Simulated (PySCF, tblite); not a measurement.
# SiBH₅: bond homolysis, EPR parameters, part 4 of 4

tblite 0.8.0 and PySCF 2.14.0. Atoms count from 0.

### Step 27. Harmonic vibrations with GFN2-xTB

What the job is given:

```
{"job": {"kind": "ir", "xc": "GFN2-xTB", "basis": "xTB"}, "charge": 0, "multiplicity": 2}
B      1.231311    -0.098651    -0.036964
Si    -0.596544     0.163605    -0.381007
H      1.936678     0.802400     0.240921
H      1.719111    -1.168917    -0.094165
H     -1.370368     1.416508    -0.359311
H     -1.623014    -0.828994    -0.742188
```

What it wrote:

```text
mode    cm-1     km/mol
  1     330.7      0.01
  2     385.4     43.79
  3     488.4     58.48
  4     684.2     59.87
  5     705.7     25.07
  6     853.3      3.99
  7     893.4    238.12
  8    1194.6     21.07
  9    2175.8    574.76
 10    2206.4    159.80
 11    2564.9    123.92
 12    2580.3    152.52
ZPE 90.097  H(298)-E 103.444  G(298)-E 26.420 kJ/mol  S 258.34 J/(mol K)
```

Hardware: 1 thread of Arm Neoverse V2, shared host.

The strongest bands and the atoms that carry them (share of the mass-weighted mode):

| cm⁻¹ | km/mol | atoms |
| --- | --- | --- |
| 385 | 43.8 | H4 38 %, H5 38 % |
| 488 | 58.5 | H5 42 %, H4 42 %, Si1 13 % |
| 684 | 59.9 | H3 38 %, H2 37 %, B0 24 % |
| 893 | 238.1 | H5 38 %, H4 38 %, Si1 14 % |
| 2176 | 574.8 | H5 50 %, H4 47 % |
| 2206 | 159.8 | H4 50 %, H5 47 % |
| 2565 | 123.9 | H3 48 %, H2 47 % |
| 2580 | 152.5 | H2 45 %, H3 44 %, B0 11 % |

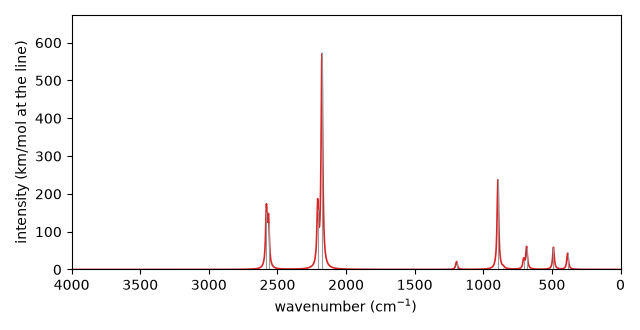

The infrared spectrum from these modes, unscaled. Lines are broadened to a width of 14 cm⁻¹ (Lorentzian).

### Step 28. Geometry optimisation at PBE0-D3(BJ)/def2-SVP

This step treats SiBH₄ radical, labelled `B[SiH2]` (the label fixes atoms and charge, not where charge and spin sit).

Settings changed since step 27:

```diff
@@ -1,2 +1,2 @@
-{"job": {"kind": "ir", "xc": "GFN2-xTB", "basis": "xTB"}, "charge": 0, "multiplicity": 2}
+{"job": {"xc": "PBE0", "basis": "def2-SVP", "d3": "d3bj", "grid": 1, "kind": "geom"}, "charge": 0, "multiplicity": 2}
 B      1.231311    -0.098651    -0.036964
```

What it wrote:

```text
step   0  E = -316.38752366  max force = 0.016980
step   1  E = -316.39090199  max force = 0.005241
step   2  E = -316.39097210  max force = 0.001204
step   3  E = -316.39097602  max force = 0.000032
optimisation converged
```

Run time: 3.5 s. Hardware: 1 thread of Arm Neoverse V2, shared host.

Along the way:

| step | energy from step 0 (eV) | largest force component (eV/Å) |
| --- | --- | --- |
| 0 | 0.0000 | 0.8731 |
| 1 | -0.0919 | 0.2695 |
| 2 | -0.0938 | 0.0619 |
| 3 | -0.0939 | 0.0016 |

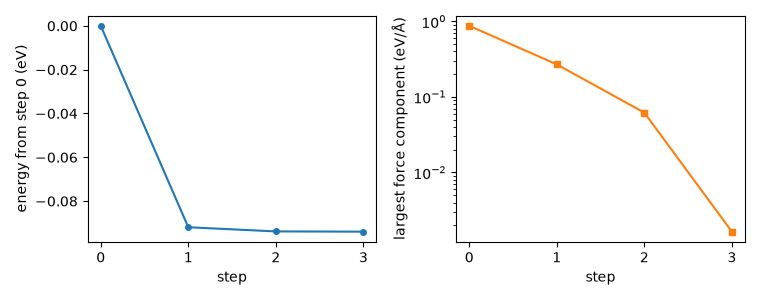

Energy and force, step by step.

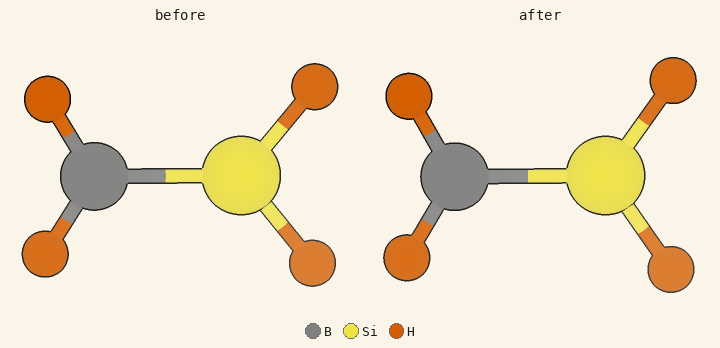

The geometry before (left) and after (right).

Close pairs (by a distance rule), those that changed most:

| bond | before (Å) | after (Å) | change (Å) |
| --- | --- | --- | --- |
| B0–Si1 | 1.878 | 1.928 | +0.050 |
| B0–H2 | 1.178 | 1.207 | +0.030 |
| B0–H3 | 1.178 | 1.207 | +0.030 |
| Si1–H4 | 1.473 | 1.492 | +0.019 |
| Si1–H5 | 1.473 | 1.492 | +0.019 |

The final coordinates are the input of the step that follows.

| at the end point | value |
| --- | --- |
| point group (found at 0.08 Å tolerance) | C2v |
| rotational constants (GHz, main isotopes) | 96.367, 12.269, 10.883 |
| dipole moment (D) | 1.00 |
| ⟨S²⟩ | 0.754 |

### Step 29. Harmonic vibrations (SiBH4 radical, B[SiH2]): PBE0-D3(BJ)/def2-SVP

What the job is given:

```
{"job": {"xc": "PBE0", "basis": "def2-SVP", "d3": "d3bj", "grid": 2, "kind": "hessian"}, "charge": 0, "multiplicity": 2}
B      1.236412    -0.100930    -0.037684
Si    -0.640011     0.171545    -0.389608
H      1.933675     0.841934     0.249276
H      1.703435    -1.212125    -0.105615
H     -1.332002     1.492085    -0.335610
H     -1.602928    -0.908013    -0.754170
```

What it wrote:

```text
coarse grid: 5192 points
cycle   1  E = -316.3278843348  dE = -1.750e-01  |g| = 1.483e-01  |ddm| = 1.552e+00
cycle   2  E = -316.3278455074  dE =  3.883e-05  |g| = 1.585e-01  |ddm| = 4.946e-01
cycle   3  E = -316.3498360336  dE = -2.199e-02  |g| = 9.151e-03  |ddm| = 2.711e-01
cycle   4  E = -316.3499919440  dE = -1.559e-04  |g| = 5.662e-03  |ddm| = 3.189e-02
cycle   5  E = -316.3500311109  dE = -3.917e-05  |g| = 1.905e-03  |ddm| = 1.236e-02
cycle   6  E = -316.3500380295  dE = -6.919e-06  |g| = 4.454e-04  |ddm| = 7.654e-03
final grid: 44624 points
cycle   7  E = -316.3909712395  dE = -7.864e-06  |g| = 1.124e-03  |ddm| = 7.356e-03
cycle   8  E = -316.3909713610  dE = -1.214e-07  |g| = 1.131e-03  |ddm| = 2.959e-03
cycle   9  E = -316.3909723796  dE = -1.019e-06  |g| = 8.285e-05  |ddm| = 1.630e-03
cycle  10  E = -316.3909723916  dE = -1.197e-08  |g| = 5.209e-05  |ddm| = 2.565e-04
cycle  11  E = -316.3909723947  dE = -3.137e-09  |g| = 1.269e-05  |ddm| = 1.419e-04
cycle  12  E = -316.3909723950  dE = -2.422e-10  |g| = 2.640e-06  |ddm| = 4.127e-05
cycle  13  E = -316.3909723950  dE = -1.296e-11  |g| = 5.143e-07  |ddm| = 1.110e-05
converged SCF energy = -316.3909723950

mode    cm-1
  1     385.2
  2     398.6
  3     412.3
  4     719.1
  5     735.9
  6     792.0
  7     945.6
  8    1127.4
  9    2241.9
 10    2258.5
 11    2583.4
 12    2690.4
ZPE 91.457  H(298)-E 104.748  G(298)-E 27.617 kJ/mol  S 258.70 J/(mol K)
```

Wall time 25 s (1 thread of Arm Neoverse V2, shared host); peak memory 0.75 GiB.

Zero-point energy 91.46 kJ/mol (xTB gave 90.10).

### Step 30. Single point (SiBH₄ radical, B[SiH2]): M06-2X/def2-TZVP

Geometry: PBE0-D3(BJ)/def2-SVP.

What the job is given:

```
{"job": {"kind": "sp", "xc": "M06-2X", "basis": "def2-TZVP", "grid": 3}, "charge": 0, "multiplicity": 2}
B      1.236412    -0.100930    -0.037684
Si    -0.640011     0.171545    -0.389608
H      1.933675     0.841934     0.249276
H      1.703435    -1.212125    -0.105615
H     -1.332002     1.492085    -0.335610
H     -1.602928    -0.908013    -0.754170
```

What it wrote:

```text
coarse grid: 21480 points
cycle   1  E = -316.6217083813  dE = -1.482e-01  |g| = 1.462e-01  |ddm| = 1.136e+00
cycle   2  E = -316.6328161485  dE = -1.111e-02  |g| = 1.014e-01  |ddm| = 2.483e-01
cycle   3  E = -316.6397430889  dE = -6.927e-03  |g| = 1.609e-02  |ddm| = 1.263e-01
cycle   4  E = -316.6400558667  dE = -3.128e-04  |g| = 5.362e-03  |ddm| = 2.757e-02
cycle   5  E = -316.6400937694  dE = -3.790e-05  |g| = 2.117e-03  |ddm| = 8.452e-03
cycle   6  E = -316.6401058631  dE = -1.209e-05  |g| = 9.925e-04  |ddm| = 6.267e-03
cycle   7  E = -316.6401080913  dE = -2.228e-06  |g| = 2.067e-04  |ddm| = 3.156e-03
final grid: 72464 points
cycle   8  E = -316.6398891932  dE = -4.865e-06  |g| = 8.868e-04  |ddm| = 4.140e-03
cycle   9  E = -316.6398895329  dE = -3.397e-07  |g| = 3.812e-04  |ddm| = 9.285e-04
cycle  10  E = -316.6398896030  dE = -7.013e-08  |g| = 9.064e-05  |ddm| = 3.060e-04
cycle  11  E = -316.6398896307  dE = -2.771e-08  |g| = 4.163e-05  |ddm| = 2.405e-04
cycle  12  E = -316.6398896350  dE = -4.277e-09  |g| = 1.675e-05  |ddm| = 9.430e-05
converged SCF energy = -316.6398896350
```

Wall time 6.4 s (1 thread of Arm Neoverse V2, shared host).

### Step 31. Bond homolysis: M06-2X/def2-TZVP

This step combines the energies above: geometries from PBE0-D3(BJ)/def2-SVP, zero-point and thermal terms from PBE0-D3(BJ)/def2-SVP.

What the job is given:

```
{"job": {"kind": "bd", "cap": 8, "geom": {"xc": "PBE0", "basis": "def2-SVP", "d3": "d3bj", "grid": 1}, "hess": 1, "level": {"xc": "M06-2X", "basis": "def2-TZVP", "grid": 3}}, "charge": 0, "multiplicity": 1}
B      1.198481    -0.098566    -0.011824
Si    -0.805779     0.104537    -0.027439
H      1.949904     0.847455     0.027207
H      1.693495    -1.201693     0.000254
H     -1.280102    -0.245668     1.354921
H     -1.289225     1.484869    -0.340901
H     -1.455946    -0.854631    -0.976862
```

Output (the driver's rows laid out field by field):

```text
homolysis bond by bond, M06-2X/def2-TZVP // PBE0-D3(BJ)/def2-SVP

row 1
  atoms                   0 2
  elements                B H
  length                  1.2088
  fragments               formula BH4Si, charge 0, multiplicity 2, smiles [BH][SiH3], kept yes, pieces 1, point_group C1, faults imaginary_mode, largest_spin B 0.97; formula H, charge 0, multiplicity 2, smiles [H], kept yes, pieces 1
  electronic              440.08
  zero_kelvin             413.0
  enthalpy                418.48
  free_energy             385.39

row 2
  atoms                   0 1
  elements                B Si
  length                  2.0146
  fragments               formula BH2, charge 0, multiplicity 2, smiles [BH2], kept yes, pieces 1, point_group C2v, largest_spin B 0.999; formula H3Si, charge 0, multiplicity 2, smiles [SiH3], kept yes, pieces 1, point_group C3v, largest_spin Si 1.013
  electronic              361.08
  zero_kelvin             341.04
  enthalpy                346.47
  free_energy             306.44

row 3
  atoms                   1 4
  elements                Si H
  length                  1.5028
  fragments               formula BH4Si, charge 0, multiplicity 2, smiles B[SiH2], kept yes, pieces 1, point_group C2v, largest_spin Si 0.761; formula H, charge 0, multiplicity 2, smiles [H], kept yes, pieces 1
  electronic              332.87
  zero_kelvin             311.02
  enthalpy                315.48
  free_energy             286.89
```

Wall time 2.7 min (1 thread of Arm Neoverse V2, shared host).

Some single points behind these values are not shown above.

Dissociation energies (kJ/mol, gas phase, 298 K for the thermal columns):

| bond | fragments | electronic | enthalpy | free energy |
| --- | --- | --- | --- | --- |
| B0–H2 | [BH][SiH3] + [H] | 440.1 | 418.5 | 385.4 |
| B0–Si1 | [BH2] + [SiH3] | 361.1 | 346.5 | 306.4 |
| Si1–H4 | B[SiH2] + [H] | 332.9 | 315.5 | 286.9 |

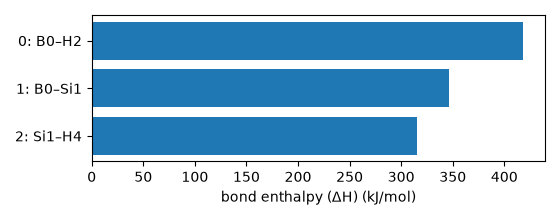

Dissociation energies, as enthalpies.

The driver flags rows whose values are rough: an imaginary mode (B0–H2).

### Step 32. EPR parameters (SiBH4 radical, B[SiH2]): UKS B3LYP, pcH-1 on B H Si

What the job is given:

```
{"job": {"kind": "epr", "basis": "pcH-1"}, "charge": 0, "multiplicity": 2}
B      1.236412    -0.100930    -0.037684
Si    -0.640011     0.171545    -0.389608
H      1.933675     0.841934     0.249276
H      1.703435    -1.212125    -0.105615
H     -1.332002     1.492085    -0.335610
H     -1.602928    -0.908013    -0.754170
```

Method: UKS B3LYP, pcH-1 on B H Si, non-relativistic, mean-field spin-orbit, GIAO.

What it wrote:

```text
UKS, coarse grid
  cycle   1  E = -316.66271781  |g| = 1.97e-01
  cycle   2  E = -316.65444004  |g| = 2.20e-01
  cycle   3  E = -316.68978108  |g| = 1.38e-02
  cycle   4  E = -316.68998380  |g| = 7.36e-03
  cycle   5  E = -316.69002929  |g| = 1.95e-03
  cycle   6  E = -316.69003359  |g| = 5.76e-04
UKS, final grid
  cycle   1  E = -316.69004421  |g| = 4.29e-04
  cycle   2  E = -316.69004419  |g| = 5.32e-04
  cycle   3  E = -316.69004440  |g| = 4.98e-05
  cycle   4  E = -316.69004441  |g| = 3.11e-05
  cycle   5  E = -316.69004441  |g| = 4.54e-06
internal stability: stable
E = -316.69004441 Eh   <S^2> = 0.7524 (exact 0.7500)
g shifts (ppm)      1          2          3
  rmc           -97        -97        -97
  gc             -2         26         26
  oz_so          37        721       2345
  total         -63        650       2273
hyperfine (MHz)  atom isotope    a_iso     a_fc   dipolar eigenvalues
    0   11B       1.01       1.14    -13.14    -13.10     26.24
    1  29Si     -73.57     -74.20   -146.40     71.71     74.69
    2    1H     -17.89     -17.87     -7.49     -0.38      7.87
    3    1H     -17.90     -17.87     -7.50     -0.38      7.87
    4    1H     -32.78     -32.81     -9.02      1.56      7.46
    5    1H     -32.77     -32.80     -9.02      1.56      7.46
```

Run time: 9.8 s. Hardware: 1 thread of Arm Neoverse V2, shared host.

Principal g values 2.00226, 2.00297, 2.00459; g(iso) = 2.00327, against 2.00232 for a free electron.

Mean a(iso) over the nuclei that a row names, and the largest dipolar term of the row (other rows stand at the frozen geometry):

| nuclei | isotope | a(iso) (MHz) | a(iso) (G, at g = 2.0023) | largest dipolar term (MHz) |
| --- | --- | --- | --- | --- |
| Si1 | 29Si | -73.6 | -26.3 | -146.4 |
| H4, H5 | 1H | -32.8 | -11.7 | -9.0 |
| H2, H3 | 1H | -17.9 | -6.4 | 7.9 |
| B0 | 11B | 1.0 | 0.4 | 26.2 |

Mulliken spin populations:

| atom | value (e) |
| --- | --- |
| B0 | 0.30 |
| Si1 | 0.80 |
| H2 | -0.02 |
| H3 | -0.02 |
| H4 | -0.03 |
| H5 | -0.03 |

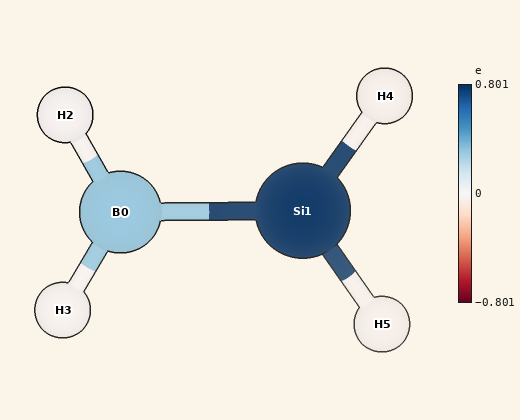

Mulliken spin populations, as colours on the atoms.

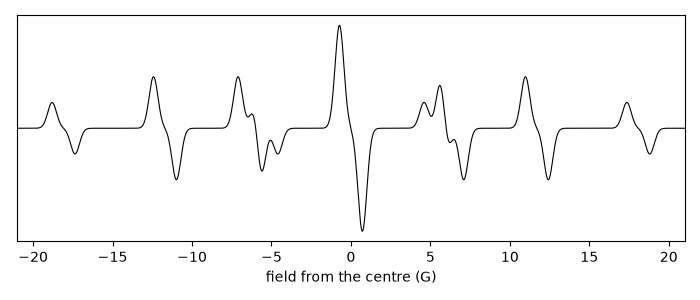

First-order isotropic spectrum (first derivative, main isotopes with spin only, couplings over 0.8 MHz, Gaussian width 0.3 G; couplings of the frozen geometry, rotation of groups not averaged beyond the rows shown).

### Step 33. Spectra of the species

What the job is given:

```
{"job": {"kind": "bd", "cap": 8, "geom": {"xc": "PBE0", "basis": "def2-SVP", "d3": "d3bj", "grid": 1}, "hess": 1, "level": {"xc": "M06-2X", "basis": "def2-TZVP", "grid": 3}, "spectra": true}, "charge": 0, "multiplicity": 1}
B      1.198481    -0.098566    -0.011824
Si    -0.805779     0.104537    -0.027439
H      1.949904     0.847455     0.027207
H      1.693495    -1.201693     0.000254
H     -1.280102    -0.245668     1.354921
H     -1.289225     1.484869    -0.340901
H     -1.455946    -0.854631    -0.976862
```

What it wrote:

```text
epr B[SiH2] +0: UKS B3LYP, pcH-1 on B H Si, non-relativistic, mean-field spin-orbit, GIAO
```

It took 9.8 s on 1 thread of Arm Neoverse V2, shared host.

This step only lists the spectra that were run on the species above.

### Step 34. What came out

What follows sums up all 4 parts.

| quantity | value |
| --- | --- |
| strongest single infrared mode (GFN2-xTB) | 2190 cm⁻¹, 385 km/mol |
| zero-point energy (GFN2-xTB) | 26.5 kcal/mol |
| point group | C1 |
| rotational constants (main isotopes) | 62.73, 10.67, 10.19 GHz |
| bond enthalpy (ΔH), B0–H2 (M06-2X/def2-TZVP) | 418.5 kJ/mol |
| bond enthalpy (ΔH), B0–Si1 (M06-2X/def2-TZVP) | 346.5 kJ/mol |
| bond enthalpy (ΔH), Si1–H4 (M06-2X/def2-TZVP) | 315.5 kJ/mol |

**Reading.** The lowest mode is slightly imaginary (14i cm⁻¹), a soft motion within the noise of the Hessian, so the minimum is not strictly shown. The strongest single mode, at 2190 cm⁻¹, moves mainly H6. GFN2-xTB is a fitted tight-binding method: band positions and strengths are rough. Its intensities can rank the bands wrongly. Over 3 steps the energy fell by 0.109 eV; of the close pairs, B0–Si1 changed most, 1.956 to 2.016 Å (PBE0/def2-SVP). At M06-2X/def2-TZVP the bond enthalpy (ΔH) runs from 315.5 kJ/mol (Si1–H4) to 418.5 kJ/mol (B0–H2). The driver flags rows whose values are rough: an imaginary mode (B0–H2).
